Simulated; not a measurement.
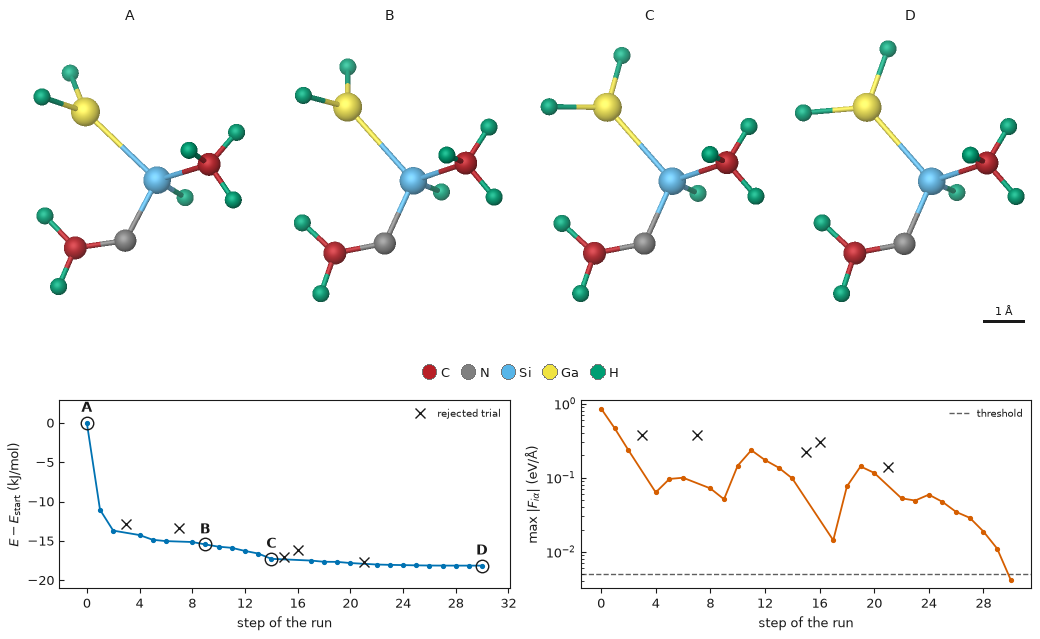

Frames of a relaxation of C₂H₈GaNSi, marked on the history of the run. A ball-and-stick model, seen at a tilt.

The start comes from GFN2-xTB.

These are results of an electronic-structure code, RKS PBE0-D4/def2-TZVP, not measurements.

The input:
```yaml
crystal:
  periodic: [false, false, false]
  atoms:
    - {symbol: C, position_ang: [-0.361780, 1.603590, 1.507760]}
    - {symbol: N, position_ang: [-0.994780, 0.642790, 1.042140]}
    - {symbol: Si, position_ang: [-0.641640, -0.159920, -0.475010]}
    - {symbol: C, position_ang: [-0.576880, -2.024530, -0.061480]}
    - {symbol: Ga, position_ang: [1.500160, 0.723490, -1.233130]}
    - {symbol: H, position_ang: [0.514420, 2.068240, 0.989600]}
    - {symbol: H, position_ang: [-0.639460, 2.046940, 2.457960]}
    - {symbol: H, position_ang: [-1.855300, 0.146990, -1.264110]}
    - {symbol: H, position_ang: [-1.431010, -2.330650, 0.533490]}
    - {symbol: H, position_ang: [-0.573490, -2.610250, -0.977000]}
    - {symbol: H, position_ang: [0.325430, -2.268500, 0.494960]}
    - {symbol: H, position_ang: [1.862990, 1.402460, -2.662500]}
    - {symbol: H, position_ang: [2.871340, 0.759340, -0.352680]}
basis:
  gaussian: {orbitals: def2-TZVP}
hamiltonian: {xc: pbe0, dispersion: d4}
relax: {f_tol: 0.005, max_steps: 150}
```

Command:
```bash
dft run in.yaml --threads 4 --pin off --events-out ev --progress --plain --max-ram 10444MiB
```

What happens along the run?

The energy falls by 18.1 kJ/mol in 25 accepted moves (30 points after the start). The largest force component goes from 0.86 to 0.0042 eV/Å. The line search rejected the trial steps at points 3, 7, 15, 16, 21 of the run, counted from 0. The atom that moves furthest after the best rigid fit is H12 (1.35 Å). Largest moves by element: H 1.35 Å, C 0.26 Å, Si 0.14 Å, Ga 0.14 Å, N 0.11 Å. Some distances before and after: Ga5–H13 1.630 → 1.579 Å, Ga5–H12 1.623 → 1.578 Å, Si3–C4 1.911 → 1.873 Å, C1–H6 1.119 → 1.102 Å. Among the angles between lasting bonds that change: Ga5–Si3–H8 118.7° → 107.7°, N2–Si3–Ga5 106.3° → 116.1°, H12–Ga5–H13 106.2° → 115.6°. Among other motions, groups turn about Si3–Ga5 by about 60°. From step 0 to 9: H12 moves most (0.46 Å), energy −15.5 kJ/mol. From step 9 to 14: H13 moves most (0.62 Å), energy −1.83 kJ/mol. From step 14 to 30: H13 moves most (0.55 Å), energy −0.86 kJ/mol.

```json
{"step": "0", "E − E(0), kJ/mol": "0.00", "largest force component, eV/Å": "0.8590", "note": ""}
{"step": "1", "E − E(0), kJ/mol": "-11.04", "largest force component, eV/Å": "0.4642", "note": ""}
{"step": "2", "E − E(0), kJ/mol": "-13.70", "largest force component, eV/Å": "0.2356", "note": ""}
{"step": "3", "E − E(0), kJ/mol": "-12.91", "largest force component, eV/Å": "0.3800", "note": "rejected"}
{"step": "4", "E − E(0), kJ/mol": "-14.26", "largest force component, eV/Å": "0.0635", "note": ""}
{"step": "5", "E − E(0), kJ/mol": "-14.86", "largest force component, eV/Å": "0.0964", "note": ""}
{"step": "6", "E − E(0), kJ/mol": "-15.03", "largest force component, eV/Å": "0.1001", "note": ""}
{"step": "7", "E − E(0), kJ/mol": "-13.35", "largest force component, eV/Å": "0.3787", "note": "rejected"}
{"step": "8", "E − E(0), kJ/mol": "-15.15", "largest force component, eV/Å": "0.0719", "note": ""}
{"step": "9", "E − E(0), kJ/mol": "-15.46", "largest force component, eV/Å": "0.0512", "note": ""}
{"step": "10", "E − E(0), kJ/mol": "-15.74", "largest force component, eV/Å": "0.1454", "note": ""}
{"step": "11", "E − E(0), kJ/mol": "-15.88", "largest force component, eV/Å": "0.2356", "note": ""}
{"step": "12", "E − E(0), kJ/mol": "-16.28", "largest force component, eV/Å": "0.1735", "note": ""}
{"step": "13", "E − E(0), kJ/mol": "-16.61", "largest force component, eV/Å": "0.1370", "note": ""}
{"step": "14", "E − E(0), kJ/mol": "-17.28", "largest force component, eV/Å": "0.0979", "note": ""}
{"step": "15", "E − E(0), kJ/mol": "-17.10", "largest force component, eV/Å": "0.2255", "note": "rejected"}
{"step": "16", "E − E(0), kJ/mol": "-16.16", "largest force component, eV/Å": "0.3079", "note": "rejected"}
{"step": "17", "E − E(0), kJ/mol": "-17.50", "largest force component, eV/Å": "0.0143", "note": ""}
{"step": "18", "E − E(0), kJ/mol": "-17.66", "largest force component, eV/Å": "0.0763", "note": ""}
{"step": "19", "E − E(0), kJ/mol": "-17.67", "largest force component, eV/Å": "0.1422", "note": ""}
{"step": "21", "E − E(0), kJ/mol": "-17.68", "largest force component, eV/Å": "0.1380", "note": "rejected"}
{"step": "22", "E − E(0), kJ/mol": "-18.01", "largest force component, eV/Å": "0.0528", "note": ""}
{"step": "23", "E − E(0), kJ/mol": "-18.05", "largest force component, eV/Å": "0.0493", "note": ""}
{"step": "24", "E − E(0), kJ/mol": "-18.08", "largest force component, eV/Å": "0.0592", "note": ""}
{"step": "25", "E − E(0), kJ/mol": "-18.11", "largest force component, eV/Å": "0.0473", "note": ""}
{"step": "26", "E − E(0), kJ/mol": "-18.14", "largest force component, eV/Å": "0.0346", "note": ""}
{"step": "27", "E − E(0), kJ/mol": "-18.14", "largest force component, eV/Å": "0.0288", "note": ""}
{"step": "28", "E − E(0), kJ/mol": "-18.15", "largest force component, eV/Å": "0.0188", "note": ""}
{"step": "29", "E − E(0), kJ/mol": "-18.15", "largest force component, eV/Å": "0.0111", "note": ""}
{"step": "30", "E − E(0), kJ/mol": "-18.15", "largest force component, eV/Å": "0.0042", "note": ""}
```

Run time: the PBE0-D4/def2-TZVP relaxation behind this (13 atoms in its input) took 1.8 min of wall time on 4 threads of Intel Xeon Platinum 8488C. The host was shared, so the time is rough. The program was a development build.
